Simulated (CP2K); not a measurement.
# Core excitations of dimethyl ether, part 2 of 2

Aim: the absorption lines of gas-phase dimethyl ether (O K and C K edges), atom by atom, and how they depend on functional, basis and the core-level correction.

CP2K 2026.2; core excitations of dimethyl ether by linear-response TDDFT with core-valence separation.

So far. Step 2 (Relaxing the start structure): The optimisation converged. Bond lengths (Å): C1–O2 1.426, O2–C3 1.425, C–H 1.096 to 1.106. Step 4 (GW2X correction, O K edge): Against PBEh(45%) in aug-cc-pVDZ, the leading line moves by +5.00 eV, to 536.30 eV.

### 6. GW2X correction, C K edge

Level of this step: core excitations by linear-response TDDFT with core-valence separation, all-electron GAPW, PBEh(45%), GW2X correction of the core level (CP2K).

Changed: GW2X switched on. The orbitals of the earlier run with this functional and basis are copied in, so most of the SCF is skipped.

run.inp reads:

```
&GLOBAL
  PROJECT mol
  RUN_TYPE ENERGY
  PRINT_LEVEL LOW
  PREFERRED_DIAG_LIBRARY SCALAPACK
&END GLOBAL
&FORCE_EVAL
  &DFT
    BASIS_SET_FILE_NAME EMSL_BASIS_SETS
    POTENTIAL_FILE_NAME POTENTIAL
    AUTO_BASIS RI_XAS MEDIUM
    CHARGE 0
    &MGRID
      CUTOFF 300
      REL_CUTOFF 50
      NGRIDS 5
    &END MGRID
    &QS
      METHOD GAPW
    &END QS
    &POISSON
      PERIODIC NONE
      PSOLVER WAVELET
    &END POISSON
    &SCF
      SCF_GUESS RESTART
      EPS_SCF 1.0E-07
      MAX_SCF 60
    &END SCF
    &XC
      &XC_FUNCTIONAL
        &HYB_GGA_XC_PBEH
          _BETA 0.45
        &END HYB_GGA_XC_PBEH
      &END XC_FUNCTIONAL
      &HF
        FRACTION 0.45
        &MEMORY
          MAX_MEMORY 3000
        &END MEMORY
      &END HF
    &END XC
    &XAS_TDP
      &DONOR_STATES
        DEFINE_EXCITED BY_INDEX
        ATOM_LIST 1
        STATE_TYPES 1s
        N_SEARCH 3
        LOCALIZE
      &END DONOR_STATES
      TAMM_DANCOFF T
      N_EXCITED 30
      GRID C 150 200
      &KERNEL
        RI_REGION 3
        &XC_FUNCTIONAL
          &HYB_GGA_XC_PBEH
            _BETA 0.45
          &END HYB_GGA_XC_PBEH
        &END XC_FUNCTIONAL
        &EXACT_EXCHANGE
          FRACTION 0.45
        &END EXACT_EXCHANGE
      &END KERNEL
      &GW2X
      &END GW2X
    &END XAS_TDP
    &LOCALIZE
    &END LOCALIZE
  &END DFT
  &SUBSYS
    &CELL
      ABC 13 13 13
      PERIODIC NONE
    &END CELL
    &TOPOLOGY
      &CENTER_COORDINATES
      &END CENTER_COORDINATES
    &END TOPOLOGY
    &COORD
      C     1.174084    0.058326   -0.096156
      O    -0.046281    0.239271   -0.810903
      C    -1.178903   -0.033479    0.009978
      H     1.288916   -0.985666    0.249613
      H     1.230298    0.727602    0.782353
      H     1.991019    0.301094   -0.785991
      H    -1.180267   -1.082121    0.361153
      H    -2.071268    0.142424   -0.602519
      H    -1.207598    0.632548    0.892471
    &END COORD
    &KIND C
      BASIS_SET aug-cc-pVDZ
      POTENTIAL ALL
    &END KIND
    &KIND O
      BASIS_SET aug-cc-pVDZ
      POTENTIAL ALL
    &END KIND
    &KIND H
      BASIS_SET aug-cc-pVDZ
      POTENTIAL ALL
    &END KIND
  &END SUBSYS
&END FORCE_EVAL
```

The run is started by

```sh
$ OMP_NUM_THREADS=2 cp2k.psmp -i run.inp -o run.out
```

Numbers of over 12 decimals in the logs are rounded to 6 here.

The log of the run:

```text
 [... SCF ...]
 Total energy:                                              -154.875414
 [...]
  # Start of calculations for donor state of type 1s for atom   1 of kind C
    The following localized MO(s) have been associated with the donor state(s)
    based on the overlap with the components of a minimal STO basis:
                                             Spin   MO index     overlap(sum)
                                                1          2          0.99443
[...]
3                        0.007430
      Final GW2X shift for this donor MO (eV):   6.643859
    Calculations done:
    First singlet XAS excitation energy (eV):                291.367530
    Ionization potentials for XPS (GW2X):                    293.606793
  !===========================================================================!
  !     End of TDDFPT driven X-rays absorption spectroscopy calculations      !
  !===========================================================================!
 ENERGY| Total FORCE_EVAL ( QS ) energy [hartree]           -154.077470
```

It took 14 s on 2 threads of Arm Neoverse V1, shared host; peak memory 1.3 GiB; 22 s of CPU time.

The closing ENERGY line (-154.077 Ha) differs from the SCF total energy (-154.875 Ha); it is printed after the GW2X step and isn't used here.

Against PBEh(45%) in aug-cc-pVDZ, the leading line moves by +6.65 eV, to 291.37 eV.

```csv
atom,GW2X shift (eV),core ionisation energy (eV),leading line (eV),term value (eV)
C1,6.64,293.61,291.37,2.24
```

### 7. Another functional, O K edge

Changed: functional from PBEh(45%) to PBE0.

run.inp reads:

```
&GLOBAL
  PROJECT mol
  RUN_TYPE ENERGY
  PRINT_LEVEL LOW
  PREFERRED_DIAG_LIBRARY SCALAPACK
&END GLOBAL
&FORCE_EVAL
  &DFT
    BASIS_SET_FILE_NAME EMSL_BASIS_SETS
    POTENTIAL_FILE_NAME POTENTIAL
    AUTO_BASIS RI_XAS MEDIUM
    CHARGE 0
    &MGRID
      CUTOFF 300
      REL_CUTOFF 50
      NGRIDS 5
    &END MGRID
    &QS
      METHOD GAPW
    &END QS
    &POISSON
      PERIODIC NONE
      PSOLVER WAVELET
    &END POISSON
    &SCF
      SCF_GUESS ATOMIC
      EPS_SCF 1.0E-07
      MAX_SCF 60
    &END SCF
    &XC
      &XC_FUNCTIONAL
        &HYB_GGA_XC_PBEH
        &END HYB_GGA_XC_PBEH
      &END XC_FUNCTIONAL
      &HF
        FRACTION 0.25
        &MEMORY
          MAX_MEMORY 3000
        &END MEMORY
      &END HF
    &END XC
    &XAS_TDP
      &DONOR_STATES
        DEFINE_EXCITED BY_INDEX
        ATOM_LIST 2
        STATE_TYPES 1s
        N_SEARCH 3
        LOCALIZE
      &END DONOR_STATES
      TAMM_DANCOFF T
      N_EXCITED 30
      GRID O 150 200
      &KERNEL
        RI_REGION 3
        &XC_FUNCTIONAL
          &HYB_GGA_XC_PBEH
          &END HYB_GGA_XC_PBEH
        &END XC_FUNCTIONAL
        &EXACT_EXCHANGE
          FRACTION 0.25
        &END EXACT_EXCHANGE
      &END KERNEL
    &END XAS_TDP
    &LOCALIZE
    &END LOCALIZE
  &END DFT
  &SUBSYS
    &CELL
      ABC 13 13 13
      PERIODIC NONE
    &END CELL
    &TOPOLOGY
      &CENTER_COORDINATES
      &END CENTER_COORDINATES
    &END TOPOLOGY
    &COORD
      C     1.174084    0.058326   -0.096156
      O    -0.046281    0.239271   -0.810903
      C    -1.178903   -0.033479    0.009978
      H     1.288916   -0.985666    0.249613
      H     1.230298    0.727602    0.782353
      H     1.991019    0.301094   -0.785991
      H    -1.180267   -1.082121    0.361153
      H    -2.071268    0.142424   -0.602519
      H    -1.207598    0.632548    0.892471
    &END COORD
    &KIND C
      BASIS_SET aug-cc-pVDZ
      POTENTIAL ALL
    &END KIND
    &KIND O
      BASIS_SET aug-cc-pVDZ
      POTENTIAL ALL
    &END KIND
    &KIND H
      BASIS_SET aug-cc-pVDZ
      POTENTIAL ALL
    &END KIND
  &END SUBSYS
&END FORCE_EVAL
```

The log of the run:

```text
 [... SCF ...]
 Total energy:                                              -154.859893
 [...]
  # Start of calculations for donor state of type 1s for atom   2 of kind O
    The following localized MO(s) have been associated with the donor state(s)
    based on the overlap with the components of a minimal STO basis:
                                             Spin   MO index     overlap(sum)
                                                1          1          0.99672
    The next best overlap for spin 1 is 0.00000 for MO with index    1
    Mulliken population analysis retricted to the associated MO(s) yields:
                                                  Spin  MO index     charge
                                                     1         1      0.997
    Calculations done:
    First singlet XAS excitation energy (eV):                522.185896
  !===========================================================================!
  !     End of TDDFPT driven X-rays absorption spectroscopy calculations      !
  !===========================================================================!
 ENERGY| Total FORCE_EVAL ( QS ) energy [hartree]           -154.859893
```

It took 47 s on 2 threads; peak memory 1.4 GiB.

Against PBEh(45%) in aug-cc-pVDZ, the leading line moves by -8.51 eV, to 522.79 eV; the strength of O2's goes from 0.0138 to 0.0054, so the two may not be the same state. The next line of O2 over the strength cut lies 0.03 eV higher, against 0.17.

### 8. Another basis, O K edge

Changed: basis from aug-cc-pVDZ to 6-31G*.

run.inp reads:

```
&GLOBAL
  PROJECT mol
  RUN_TYPE ENERGY
  PRINT_LEVEL LOW
  PREFERRED_DIAG_LIBRARY SCALAPACK
&END GLOBAL
&FORCE_EVAL
  &DFT
    BASIS_SET_FILE_NAME EMSL_BASIS_SETS
    POTENTIAL_FILE_NAME POTENTIAL
    AUTO_BASIS RI_XAS MEDIUM
    CHARGE 0
    &MGRID
      CUTOFF 300
      REL_CUTOFF 50
      NGRIDS 5
    &END MGRID
    &QS
      METHOD GAPW
    &END QS
    &POISSON
      PERIODIC NONE
      PSOLVER WAVELET
    &END POISSON
    &SCF
      SCF_GUESS ATOMIC
      EPS_SCF 1.0E-07
      MAX_SCF 60
    &END SCF
    &XC
      &XC_FUNCTIONAL
        &HYB_GGA_XC_PBEH
          _BETA 0.45
        &END HYB_GGA_XC_PBEH
      &END XC_FUNCTIONAL
      &HF
        FRACTION 0.45
        &MEMORY
          MAX_MEMORY 3000
        &END MEMORY
      &END HF
    &END XC
    &XAS_TDP
      &DONOR_STATES
        DEFINE_EXCITED BY_INDEX
        ATOM_LIST 2
        STATE_TYPES 1s
        N_SEARCH 3
        LOCALIZE
      &END DONOR_STATES
      TAMM_DANCOFF T
      N_EXCITED 30
      GRID O 150 200
      &KERNEL
        RI_REGION 3
        &XC_FUNCTIONAL
          &HYB_GGA_XC_PBEH
            _BETA 0.45
          &END HYB_GGA_XC_PBEH
        &END XC_FUNCTIONAL
        &EXACT_EXCHANGE
          FRACTION 0.45
        &END EXACT_EXCHANGE
      &END KERNEL
    &END XAS_TDP
    &LOCALIZE
    &END LOCALIZE
  &END DFT
  &SUBSYS
    &CELL
      ABC 13 13 13
      PERIODIC NONE
    &END CELL
    &TOPOLOGY
      &CENTER_COORDINATES
      &END CENTER_COORDINATES
    &END TOPOLOGY
    &COORD
      C     1.174084    0.058326   -0.096156
      O    -0.046281    0.239271   -0.810903
      C    -1.178903   -0.033479    0.009978
      H     1.288916   -0.985666    0.249613
      H     1.230298    0.727602    0.782353
      H     1.991019    0.301094   -0.785991
      H    -1.180267   -1.082121    0.361153
      H    -2.071268    0.142424   -0.602519
      H    -1.207598    0.632548    0.892471
    &END COORD
    &KIND C
      BASIS_SET 6-31G*
      POTENTIAL ALL
    &END KIND
    &KIND O
      BASIS_SET 6-31G*
      POTENTIAL ALL
    &END KIND
    &KIND H
      BASIS_SET 6-31G*
      POTENTIAL ALL
    &END KIND
  &END SUBSYS
&END FORCE_EVAL
```

The log of the run:

```text
 [... SCF ...]
 Total energy:                                              -154.849771
 [...]
  # Start of calculations for donor state of type 1s for atom   2 of kind O
    The following localized MO(s) have been associated with the donor state(s)
    based on the overlap with the components of a minimal STO basis:
                                             Spin   MO index     overlap(sum)
                                                1          1          0.99877
    The next best overlap for spin 1 is 0.00000 for MO with index    1
    Mulliken population analysis retricted to the associated MO(s) yields:
                                                  Spin  MO index     charge
                                                     1         1      0.999
    Calculations done:
    First singlet XAS excitation energy (eV):                531.686040
  !===========================================================================!
  !     End of TDDFPT driven X-rays absorption spectroscopy calculations      !
  !===========================================================================!
 ENERGY| Total FORCE_EVAL ( QS ) energy [hartree]           -154.849771
```

Wall time 30 s (2 threads); peak memory 1.1 GiB.

Against PBEh(45%) in aug-cc-pVDZ, the leading line moves by +0.39 eV, to 531.69 eV; the strength of O2's goes from 0.0138 to 0.0232. The next line of O2 over the strength cut lies 1.21 eV higher, against 0.17.

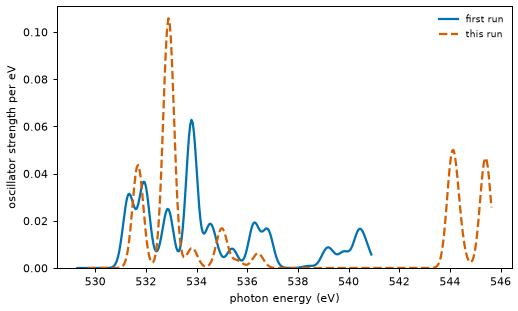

This run beside the first.

### 9. Another basis, C K edge

Changed: basis from aug-cc-pVDZ to 6-311G**.

run.inp reads:

```
&GLOBAL
  PROJECT mol
  RUN_TYPE ENERGY
  PRINT_LEVEL LOW
  PREFERRED_DIAG_LIBRARY SCALAPACK
&END GLOBAL
&FORCE_EVAL
  &DFT
    BASIS_SET_FILE_NAME EMSL_BASIS_SETS
    POTENTIAL_FILE_NAME POTENTIAL
    AUTO_BASIS RI_XAS MEDIUM
    CHARGE 0
    &MGRID
      CUTOFF 300
      REL_CUTOFF 50
      NGRIDS 5
    &END MGRID
    &QS
      METHOD GAPW
    &END QS
    &POISSON
      PERIODIC NONE
      PSOLVER WAVELET
    &END POISSON
    &SCF
      SCF_GUESS ATOMIC
      EPS_SCF 1.0E-07
      MAX_SCF 60
    &END SCF
    &XC
      &XC_FUNCTIONAL
        &HYB_GGA_XC_PBEH
          _BETA 0.45
        &END HYB_GGA_XC_PBEH
      &END XC_FUNCTIONAL
      &HF
        FRACTION 0.45
        &MEMORY
          MAX_MEMORY 3000
        &END MEMORY
      &END HF
    &END XC
    &XAS_TDP
      &DONOR_STATES
        DEFINE_EXCITED BY_INDEX
        ATOM_LIST 1
        STATE_TYPES 1s
        N_SEARCH 3
        LOCALIZE
      &END DONOR_STATES
      TAMM_DANCOFF T
      N_EXCITED 30
      GRID C 150 200
      &KERNEL
        RI_REGION 3
        &XC_FUNCTIONAL
          &HYB_GGA_XC_PBEH
            _BETA 0.45
          &END HYB_GGA_XC_PBEH
        &END XC_FUNCTIONAL
        &EXACT_EXCHANGE
          FRACTION 0.45
        &END EXACT_EXCHANGE
      &END KERNEL
    &END XAS_TDP
    &LOCALIZE
    &END LOCALIZE
  &END DFT
  &SUBSYS
    &CELL
      ABC 13 13 13
      PERIODIC NONE
    &END CELL
    &TOPOLOGY
      &CENTER_COORDINATES
      &END CENTER_COORDINATES
    &END TOPOLOGY
    &COORD
      C     1.174084    0.058326   -0.096156
      O    -0.046281    0.239271   -0.810903
      C    -1.178903   -0.033479    0.009978
      H     1.288916   -0.985666    0.249613
      H     1.230298    0.727602    0.782353
      H     1.991019    0.301094   -0.785991
      H    -1.180267   -1.082121    0.361153
      H    -2.071268    0.142424   -0.602519
      H    -1.207598    0.632548    0.892471
    &END COORD
    &KIND C
      BASIS_SET 6-311G**
      POTENTIAL ALL
    &END KIND
    &KIND O
      BASIS_SET 6-311G**
      POTENTIAL ALL
    &END KIND
    &KIND H
      BASIS_SET 6-311G**
      POTENTIAL ALL
    &END KIND
  &END SUBSYS
&END FORCE_EVAL
```

The log of the run:

```text
 [... SCF ...]
 Total energy:                                              -154.894788
 [...]
  # Start of calculations for donor state of type 1s for atom   1 of kind C
    The following localized MO(s) have been associated with the donor state(s)
    based on the overlap with the components of a minimal STO basis:
                                             Spin   MO index     overlap(sum)
                                                1          2          0.99994
    The next best overlap for spin 1 is 0.00000 for MO with index    1
    Mulliken population analysis retricted to the associated MO(s) yields:
                                                  Spin  MO index     charge
                                                     1         2      1.001
    Calculations done:
    First singlet XAS excitation energy (eV):                284.878632
  !===========================================================================!
  !     End of TDDFPT driven X-rays absorption spectroscopy calculations      !
  !===========================================================================!
 ENERGY| Total FORCE_EVAL ( QS ) energy [hartree]           -154.894788
```

Elapsed: 33 s, on 2 threads; peak memory 1.2 GiB.

Against PBEh(45%) in aug-cc-pVDZ, the leading line moves by +0.16 eV, to 284.88 eV; the strength of C1's goes from 0.0211 to 0.0365. The next line of C1 over the strength cut lies 1.03 eV higher, against 0.60.

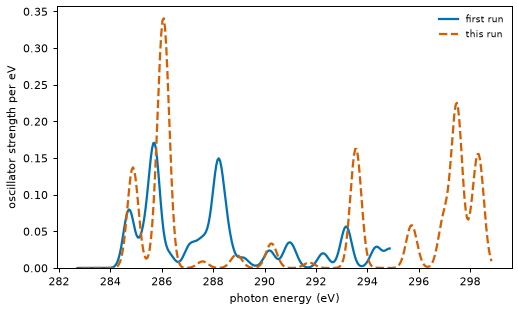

This run beside the first.

### 10. A changed run, O K edge

In this try the input is made faulty on purpose, to show what that does.

run.inp reads:

```
&GLOBAL
  PROJECT mol
  RUN_TYPE ENERGY
  PRINT_LEVEL LOW
  PREFERRED_DIAG_LIBRARY SCALAPACK
&END GLOBAL
&FORCE_EVAL
  &DFT
    BASIS_SET_FILE_NAME EMSL_BASIS_SETS
    POTENTIAL_FILE_NAME POTENTIAL
    AUTO_BASIS RI_XAS MEDIUM
    CHARGE 0
    &MGRID
      CUTOFF 300
      REL_CUTOFF 50
      NGRIDS 5
    &END MGRID
    &QS
      METHOD GAPW
    &END QS
    &POISSON
      PERIODIC NONE
      PSOLVER WAVELET
    &END POISSON
    &SCF
      SCF_GUESS ATOMIC
      EPS_SCF 1.0E-07
      MAX_SCF 60
    &END SCF
    &XC
      &XC_FUNCTIONAL
        &HYB_GGA_XC_PBEH
          _BETA 0.45
        &END HYB_GGA_XC_PBEH
      &END XC_FUNCTIONAL
      &HF
        FRACTION 0.45
        &MEMORY
          MAX_MEMORY 3000
        &END MEMORY
      &END HF
    &END XC
    &XAS_TDP
      &DONOR_STATES
        DEFINE_EXCITED BY_INDEX
        ATOM_LIST 2
        STATE_TYPES 1s
        N_SEARCH 3
        LOCALIZE
      &END DONOR_STATES
      TAMM_DANCOFF T
      N_EXCITED 30
      GRID O 150 200
      &KERNEL
        RI_REGION 3
        &XC_FUNCTIONAL
          &HYB_GGA_XC_PBEH
            _BETA 0.45
          &END HYB_GGA_XC_PBEH
        &END XC_FUNCTIONAL
        &EXACT_EXCHANGE
          FRACTION 0.45
        &END EXACT_EXCHANGE
      &END KERNEL
    &END XAS_TDP
    &LOCALIZE
    &END LOCALIZE
  &END DFT
  &SUBSYS
    &CELL
      ABC 13 13 13
      PERIODIC NONE
    &END CELL
    &TOPOLOGY
      &CENTER_COORDINATES
      &END CENTER_COORDINATES
    &END TOPOLOGY
    &COORD
      C     1.174084    0.058326   -0.096156
      O    -0.046281    0.239271   -0.810903
      C    -1.178903   -0.033479    0.009978
      H     1.288916   -0.985666    0.249613
      H     1.230298    0.727602    0.782353
      H     1.991019    0.301094   -0.785991
      H    -1.180267   -1.082121    0.361153
      H    -2.071268    0.142424   -0.602519
      H    -1.207598    0.632548    0.892471
    &END COORD
    &KIND C
      BASIS_SET 3-21G*
      POTENTIAL ALL
    &END KIND
    &KIND O
      BASIS_SET 3-21G*
      POTENTIAL ALL
    &END KIND
    &KIND H
      BASIS_SET 3-21G*
      POTENTIAL ALL
    &END KIND
  &END SUBSYS
&END FORCE_EVAL
```

The log of the run:

```text
 [... SCF ...]
 Total energy:                                              -154.005876
 [...]
  # Start of calculations for donor state of type 1s for atom   2 of kind O
    The following localized MO(s) have been associated with the donor state(s)
    based on the overlap with the components of a minimal STO basis:
                                             Spin   MO index     overlap(sum)
                                                1          1          0.99695
    The next best overlap for spin 1 is 0.00000 for MO with index    1
    Mulliken population analysis retricted to the associated MO(s) yields:
                                                  Spin  MO index     charge
                                                     1         1      0.998
    Calculations done:
    First singlet XAS excitation energy (eV):                528.814773
  !===========================================================================!
  !     End of TDDFPT driven X-rays absorption spectroscopy calculations      !
  !===========================================================================!
 ENERGY| Total FORCE_EVAL ( QS ) energy [hartree]           -154.005876
```

Elapsed: 27 s, on 2 threads; peak memory 1.2 GiB.

The input has a fault: the basis is far too small. Against PBEh(45%) in aug-cc-pVDZ, the leading line moves by -2.48 eV, to 528.82 eV; the strength of O2's goes from 0.0138 to 0.0259. The next line of O2 over the strength cut lies 1.39 eV higher, against 0.17.

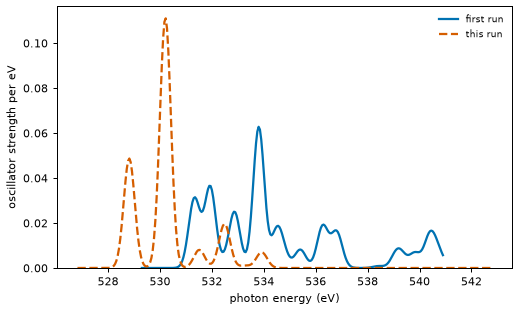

This run beside the first.

### 11. The O K edge level by level

```csv
level,exact exchange (%),O2 (eV)
PBE0,25,522.79
PBEh(45%),45,531.30
PBEh(45%) + GW2X,45,536.30
```

Leading lines.

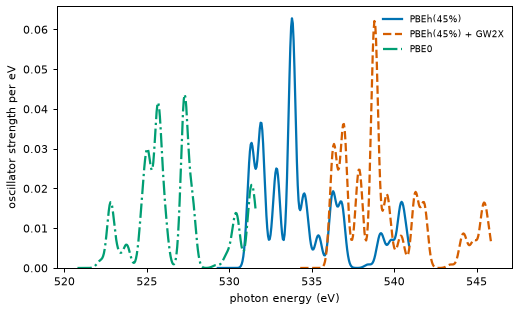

The spectrum at each level.

### 12. The C K edge level by level

```csv
level,exact exchange (%),C1 (eV)
PBEh(45%),45,284.72
PBEh(45%) + GW2X,45,291.37
```

Leading lines.

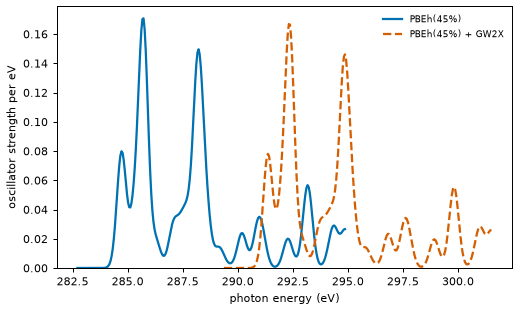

The spectrum at each level.

### 13. Outcome

| Item | Value |
| --- | --- |
| O 1s ionisation energy, PBEh(45%) + GW2X | O2 538.15 eV |
| C 1s ionisation energy, PBEh(45%) + GW2X | C1 293.61 eV |
| O K edge, leading lines, PBEh(45%) + GW2X | O2 536.30 eV |
| C K edge, leading lines, PBEh(45%) + GW2X | C1 291.37 eV |

**Reading.** At the O K edge the leading line of O2 moves from 522.8 eV (PBE0) to 531.3 eV (PBEh(45%)); with GW2X it lies at 536.3 eV (PBEh(45%)). Lines are vertical, at one geometry, with no vibrational structure. GW2X ionisation energies and lines can be off by 1 to 2 eV either way, and a good line position may hide errors that cancel. These values hold no scalar relativity, about 0.4 eV for O 1s. Rydberg lines, and the discretised continuum above threshold, depend on the basis and the box.

[Banner, clock and machine lines of the logs are left out without a mark of their own.]

[Logs are printed without paths, hosts, clocks, repeated set-up lines and the standing remarks that a program may print on its own settings, such as how far it seeks lower states.]

[Hosts, paths, dates, database ids (printed as entryN), source tags and the programs' standing remarks are cut or masked in the printed files.]
